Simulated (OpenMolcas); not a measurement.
## Run report: CH₆ClNSi, excited-state calculation (part 1 of 4)

- system: CH₆ClNSi, SMILES C[SiH](N)Cl
- method: NEVPT2/ANO-XS-VDZ, DKH2 (OpenMolcas 26.06)

The geometry comes from this level: PBE0-D4/def2-TZVP.

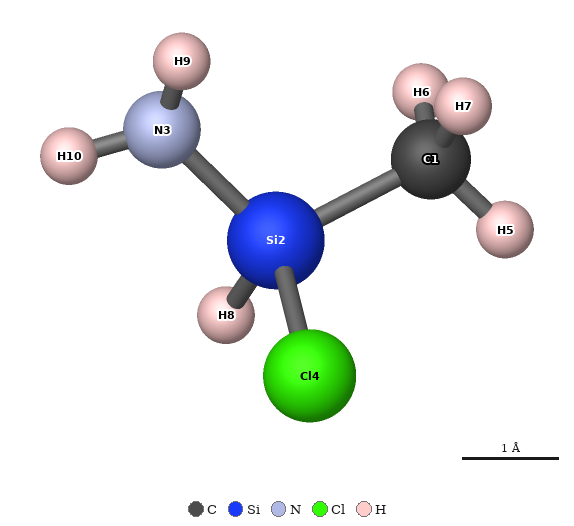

The structure as given in the input (ball-and-stick view, seen at a tilt; atoms are numbered from 1 in the order of the input). Bond lengths as drawn: Cl–Si 2.08 Å, C–H 1.09 Å, C–Si 1.85 Å, H–N 1.01 Å, H–Si 1.48 Å and N–Si 1.71 Å.

Results in brief:

- outcome: converged
- total energy: −846.554640 hartree
- basis functions: 56
- hardware: 1 thread of Intel Xeon (Granite Rapids), 64 GiB of memory available, shared host
- wall time: 3.6 s
- peak memory: 0.39 GiB

Input:
```
* CH6ClNSi NEVPT2

&GATEWAY
  Coord=coord.xyz
  Basis=ANO-XS-VDZ
  Group=NoSym

&SEWARD
  Relativistic=R02E00

&RASSCF
  FileOrb=$CurrDir/step2.RasOrb
  Spin=1
  Nactel=6 0 0
  Inactive=22
  Ras2=6
  CIRoot=4 4 1
  OrbListing=Nothing
  OrbAppear=Compact

&CASPT2
  PC-NEVPT2
  Multistate=all
```

File coord.xyz:
```
10

C     -0.924300     0.960300    -0.429600
Si    -0.055600    -0.637600    -0.073400
N      1.200800    -0.379200     1.050800
Cl     0.594900    -1.392500    -1.900800
H     -1.720000     0.809500    -1.161600
H     -1.359500     1.369700     0.485000
H     -0.226900     1.694300    -0.841400
H     -0.936500    -1.689500     0.482600
H      1.847500     0.382600     0.917600
H      1.662700    -1.168700     1.473800
```

Launched with:
```bash
export MOLCAS_MEM=1860
pymolcas step12.input > step12.log
```

What the program printed:
```
--- Start Module: gateway ---

                                              &GATEWAY

                       available to each process: 1.9 GB of memory, 1 thread

++    Symmetry information:
      ---------------------

                    Character Table for C1

                             E
                    a        1  x, y, xy, Rz, z, xz, Ry, yz, Rx, I
--

++    Basis set information:
      ----------------------

      Basis set label: C.ANO-XS...3S2P.

      Electronic valence basis set:
      ------------------
      Associated Effective Charge   6.000000 au
      Associated Actual Charge      6.000000 au
      Nuclear Model: Finite nucleus - Gaussian distribution
        Gaussian exponent, Xi/bohr**(-2):  6.80775E+08

      Shell  nPrim  nBasis  Cartesian Spherical Contaminant
         s       8       3        X
         p       4       2        X

      Basis set label: SI.ANO-XS...4S3P.

      Electronic valence basis set:
      ------------------
      Associated Effective Charge  14.000000 au
      Associated Actual Charge     14.000000 au
      Nuclear Model: Finite nucleus - Gaussian distribution
        Gaussian exponent, Xi/bohr**(-2):  4.34677E+08

      Shell  nPrim  nBasis  Cartesian Spherical Contaminant
         s      11       4        X
         p       7       3        X

      Basis set label: N.ANO-XS...3S2P.

      Electronic valence basis set:
      ------------------
      Associated Effective Charge   7.000000 au
      Associated Actual Charge      7.000000 au
      Nuclear Model: Finite nucleus - Gaussian distribution
        Gaussian exponent, Xi/bohr**(-2):  6.28656E+08

      Shell  nPrim  nBasis  Cartesian Spherical Contaminant
         s       8       3        X
         p       4       2        X

      Basis set label: CL.ANO-XS...4S3P.

      Electronic valence basis set:
      ------------------
      Associated Effective Charge  17.000000 au
      Associated Actual Charge     17.000000 au
      Nuclear Model: Finite nucleus - Gaussian distribution
        Gaussian exponent, Xi/bohr**(-2):  3.84638E+08

      Shell  nPrim  nBasis  Cartesian Spherical Contaminant
         s      11       4        X
         p       7       3        X

      Basis set label: H.ANO-XS...2S.

      Electronic valence basis set:
      ------------------
      Associated Effective Charge   1.000000 au
      Associated Actual Charge      1.000000 au
      Nuclear Model: Finite nucleus - Gaussian distribution
        Gaussian exponent, Xi/bohr**(-2):  2.12482E+09

      Shell  nPrim  nBasis  Cartesian Spherical Contaminant
         s       4       2        X
--

++    Molecular structure info:
      -------------------------

                    ************************************************
                    **** Cartesian Coordinates / bohr, angstrom ****
                    ************************************************

     Center  Label                x              y              z                     x              y              z
        1      C1              -1.746674       1.814704      -0.811826             -0.924300       0.960300      -0.429600
        2      SI2             -0.105069      -1.204889      -0.138706             -0.055600      -0.637600      -0.073400
        3      N3               2.269183      -0.716584       1.985724              1.200800      -0.379200       1.050800
        4      CL4              1.124198      -2.631444      -3.591991              0.594900      -1.392500      -1.900800
        5      H5              -3.250329       1.529733      -2.195106             -1.720000       0.809500      -1.161600
        6      H6              -2.569083       2.588358       0.916517             -1.359500       1.369700       0.485000
        7      H7              -0.428779       3.201763      -1.590016             -0.226900       1.694300      -0.841400
        8      H8              -1.769729      -3.192692       0.911982             -0.936500      -1.689500       0.482600
        9      H9               3.491269       0.723009       1.734013              1.847500       0.382600       0.917600
       10      H10              3.142048      -2.208523       2.785078              1.662700      -1.168700       1.473800

                    ***************************************
                    *    InterNuclear Distances / bohr    *
                    ***************************************

               1 C1            2 SI2           3 N3            4 CL4           5 H5            6 H6
    1 C1       0.000000
    2 SI2      3.502271        0.000000
    3 N3       5.510065        3.223153        0.000000
    4 CL4      5.978248        3.933362        6.007378        0.000000
    5 H5       2.062922        4.647537        7.279443        6.197029        0.000000
    6 H6       2.064478        4.644737        5.956061        7.823893        3.356632        0.000000
    7 H7       2.065516        4.650771        5.951332        6.359713        3.335111        3.352592
    8 H8       5.295853        2.797570        4.857658        5.382898        5.843584        5.836054
    9 H9       5.925297        4.489712        1.905067        6.724708        7.844611        6.393410
   10 H10      7.281736        4.483253        1.904400        6.702059        8.924084        7.688862

               7 H7            8 H8            9 H9           10 H10
    7 H7       0.000000
    8 H8       6.996227        0.000000
    9 H9       5.706151        6.609580        0.000000
   10 H10      7.820706        5.348142        3.133780        0.000000

                    *******************************************
                    *    InterNuclear Distances / angstrom    *
                    *******************************************

               1 C1            2 SI2           3 N3            4 CL4           5 H5            6 H6
    1 C1       0.000000
    2 SI2      1.853322        0.000000
    3 N3       2.915801        1.705619        0.000000
    4 CL4      3.163553        2.081445        3.178967        0.000000
    5 H5       1.091652        2.459371        3.852116        3.279327        0.000000
    6 H6       1.092475        2.457889        3.151812        4.140226        1.776253        0.000000
    7 H7       1.093024        2.461082        3.149310        3.365415        1.764864        1.774115
    8 H8       2.802445        1.480410        2.570562        2.848507        3.092292        3.088307
    9 H9       3.135532        2.375853        1.008118        3.558562        4.151189        3.383247
   10 H10      3.853329        2.372435        1.007765        3.546577        4.722422        4.068770

               7 H7            8 H8            9 H9           10 H10
    7 H7       0.000000
    8 H8       3.702244        0.000000
    9 H9       3.019565        3.497639        0.000000
   10 H10      4.138539        2.830115        1.658325        0.000000

                    **************************************
                    *    Valence Bond Angles / degree    *
                    **************************************
                          Atom centers                 Phi
                      5 H5       1 C1       6 H6       108.83
                      5 H5       1 C1       7 H7       107.77
                      6 H6       1 C1       7 H7       108.54
                      9 H9       3 N3      10 H10      110.70
--

            Nuclear Potential Energy            222.14599667 au

--- Stop Module: gateway /rc=_RC_ALL_IS_WELL_ ---

--- Start Module: seward ---

                                              &SEWARD

                       available to each process: 1.9 GB of memory, 1 thread

               SEWARD will generate:
                  Multipole Moment integrals up to order  2
                  Kinetic Energy integrals
                  Nuclear Attraction integrals (finite nuclei - Gaussian type)
                  One-Electron Hamiltonian integrals
                  Velocity integrals
                  Relativistic Douglas-Kroll-Hess integrals:
                    - Parametrization         : EXP
                    - DKH order of Hamiltonian: 2
                    - DKH order of Properties : 0
                         - multipole moment operators
                         - electric potential operators
                         - contact operators
                  Orbital angular momentum around (  0.4820  -1.1719  -1.1458 )
                  Velocity quadrupole around (  0.4820  -1.1719  -1.1458 )
                  Two-Electron Repulsion integrals

                   Integrals are discarded if absolute value <: 1.00E-14
                   Integral cutoff threshold is set to       <: 1.00E-16

            Nuclear Potential Energy            222.14599667 au

      Basis set specifications :
      Symmetry species         a
      Basis functions           56

--- Stop Module: seward /rc=_RC_ALL_IS_WELL_ ---

--- Start Module: rasscf ---

                                              &RASSCF

                       available to each process: 1.9 GB of memory, 1 thread

      Header of the ONEINT file:
      --------------------------

      OrdInt status: non-squared

      Cartesian coordinates in angstrom:
      -----------------------------------------------------
      No.  Label        X            Y            Z
      -----------------------------------------------------
       1   C1        -0.92430000   0.96030000  -0.42960000
       2   SI2       -0.05560000  -0.63760000  -0.07340000
       3   N3         1.20080000  -0.37920000   1.05080000
       4   CL4        0.59490000  -1.39250000  -1.90080000
       5   H5        -1.72000000   0.80950000  -1.16160000
       6   H6        -1.35950000   1.36970000   0.48500000
       7   H7        -0.22690000   1.69430000  -0.84140000
       8   H8        -0.93650000  -1.68950000   0.48260000
       9   H9         1.84750000   0.38260000   0.91760000
      10   H10        1.66270000  -1.16870000   1.47380000
      -----------------------------------------------------
      Nuclear repulsion energy =  222.14599667

++    Wave function specifications:
      -----------------------------

      Number of closed shell electrons          44
      Number of electrons in active shells       6
      Max number of holes in RAS1 space          0
      Max nr of electrons in RAS3 space          0
      Number of inactive orbitals               22
      Number of active orbitals                  6
      Number of secondary orbitals              28
      Spin quantum number                      0.0
      State symmetry                             1
--

++    Orbital specifications:
      -----------------------

      Symmetry species                           1
                                                 a
      Frozen orbitals                            0
      Inactive orbitals                         22
      Active orbitals                            6
      RAS1 orbitals                              0
      RAS2 orbitals                              6
      RAS3 orbitals                              0
      Secondary orbitals                        28
      Deleted orbitals                           0
      Number of basis functions                 56
--

++    CI expansion specifications:
      ----------------------------

      Number of CSFs                           175
      Number of spin combinations              210
      Number of determinants                   400
      Number of root(s) required                 4
      Root chosen for geometry opt.              4
      CI roots used                              1     2     3     4
      weights                                0.250 0.250 0.250 0.250
      highest root included in the CI            4
      max. size of the explicit Hamiltonian    175
--

++    Optimization specifications:
      ----------------------------

      RASSCF algorithm: Conventional
      Maximum number of macro iterations       200
      Maximum number of SX iterations          100
      Threshold for RASSCF energy            1.000E-08
      Threshold for max MO rotation          1.000E-01
      Threshold for max BLB element          1.000E-04
      Level shift parameter                  5.000E-01
      Make Quasi-Newton update
--

      The MO-coefficients are taken from the file:
      step2.RasOrb
      Title: RASSCF average (pseudo-natural) orbitals

      Total molecular charge    0.00

      ************************************************************************************************************************
      *                                            Wave function control section                                             *
      ************************************************************************************************************************

                                         RASSCF iterations: Energy and convergence statistics
                                         ----------------------------------------------------

          iter iter root      energy       change     param      element    value   shift minimum  type update hh:mm:ss
 Nr of preliminary CI iterations:   1
        1   1    3    0  -845.99845799    0.00E+00   1.99E-05   21  34 1 -3.40E-06   0.30   0.00    SX    NO    0:00:00
        2   1    3    0  -845.99845799   -4.10E-10   1.66E-05   21  25 1  2.31E-06   0.30   0.00    SX    NO    0:00:00
        3   1    3    0  -845.99845799   -2.04E-10   1.38E-05   21  25 1  1.92E-06   0.30   0.00    SX    NO    0:00:00
        4   1    3    0  -845.99845799   -1.27E-10   1.14E-05   21  25 1  1.59E-06   0.30   0.00    SX    NO    0:00:00
      Convergence after  4 iterations
        5   1    3    0  -845.99845799   -8.70E-11   1.14E-05   21  25 1  1.32E-06   0.30   0.00    SX    NO    0:00:00

      ************************************************************************************************************************
                                                      Wave function printout:
                       occupation of active orbitals, and spin coupling of open shells (u,d: Spin up or down)
      ************************************************************************************************************************

      Note: transformation to natural orbitals
      has been made, which may change the order of the CSFs.

      printout of CI-coefficients larger than  0.05 for root  1
      energy=    -846.252770
      conf/sym  111111     Coeff  Weight
             1  222000  -0.98881 0.97775
             9  u220d0  -0.10663 0.01137
            34  202002   0.09311 0.00867

      printout of CI-coefficients larger than  0.05 for root  2
      energy=    -845.961832
      conf/sym  111111     Coeff  Weight
             8  u22d00  -0.93790 0.87966
             9  u220d0   0.32816 0.10769
           110  u02d02  -0.08817 0.00777

      printout of CI-coefficients larger than  0.05 for root  3
      energy=    -845.891797
      conf/sym  111111     Coeff  Weight
             1  222000  -0.05726 0.00328
             3  22u0d0  -0.86837 0.75406
             8  u22d00   0.15935 0.02539
             9  u220d0   0.42247 0.17848
            25  u2d020  -0.15853 0.02513
            79  20u0d2   0.08190 0.00671

      printout of CI-coefficients larger than  0.05 for root  4
      energy=    -845.887433
      conf/sym  111111     Coeff  Weight
             1  222000   0.09017 0.00813
             2  22ud00   0.08127 0.00661
             3  22u0d0  -0.44975 0.20227
             8  u22d00  -0.28905 0.08355
             9  u220d0  -0.81813 0.66933
            25  u2d020  -0.07329 0.00537
            43  022020   0.09735 0.00948
            50  u2udd0   0.05858 0.00343
           111  u020d2  -0.07702 0.00593

      Natural orbitals and occupation numbers for root  1
      sym 1:   1.996947   1.982077   1.999726   0.000638   0.002692   0.017920

      Natural orbitals and occupation numbers for root  2
      sym 1:   1.030118   1.982068   1.999287   0.969667   0.000866   0.017994

      Natural orbitals and occupation numbers for root  3
      sym 1:   1.957541   1.982100   1.045840   0.015958   0.980468   0.018094

      Natural orbitals and occupation numbers for root  4
      sym 1:   1.177743   1.982149   1.945435   0.047769   0.829014   0.017890

      ************************************************************************************************************************
      *                                                    Final results                                                     *
      ************************************************************************************************************************

++    Final optimization conditions:
      ------------------------------
```
